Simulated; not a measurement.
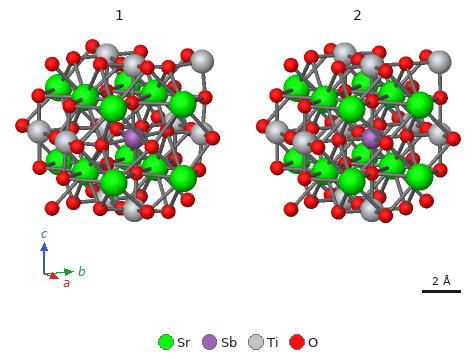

Two geometries of a defect cell of composition Sr8SbTi7O24, drawn at one scale. One is the start of a relaxation, the other its converged end. A ball-and-stick model of the atoms within 5.8 Å of the atom that moves most (axes of the cell of the calculation (origin shifted)), seen slightly off an axis.

The calculation used an electronic-structure code, DFT, PBEsol, PAW, plane waves. Set-up: plane-wave cutoff 420 eV; k-point mesh 1 × 1 × 1; mesh shifted by (0.25, 0.25, 0.25); collinear spin; atoms relaxed in a fixed cell; force threshold 0.03 eV/Å; at most 80 steps.

### Which geometry has the lower energy?

Structure 1 is the relaxed one. Over 6 geometry steps the energy falls by 0.717 eV per cell of the calculation. The largest force component goes from 1.8 to 0.02 eV/Å. The largest move is that of an O atom, 0.32 Å along [0 −1 1]. Largest moves by element: O 0.32 Å, Sr 0.13 Å, Ti 0.06 Å, Sb 0.03 Å. The cell stays as it was. Among the contacts that change: O–Sr 2.723 → 3.151 Å, O–Sr 2.738 → 3.142 Å, O–Sr 2.778 → 3.149 Å, O–Sr 2.773 → 2.532 Å. Among the angles between lasting bonds that change: Sb–O–Ti 179.4° → 161.7°, Sb–O–Ti 178.3° → 161.5°, Sb–O–Ti 178.2° → 161.9°. Cost: 10 s on 1 × NVIDIA GB300 Max-Q with 8 threads of Arm Neoverse-V2, peak memory 1.9 GiB.

Limits of the set-up: the periodic images lie only 7.8 Å apart, so the values are limited by the cell's size.
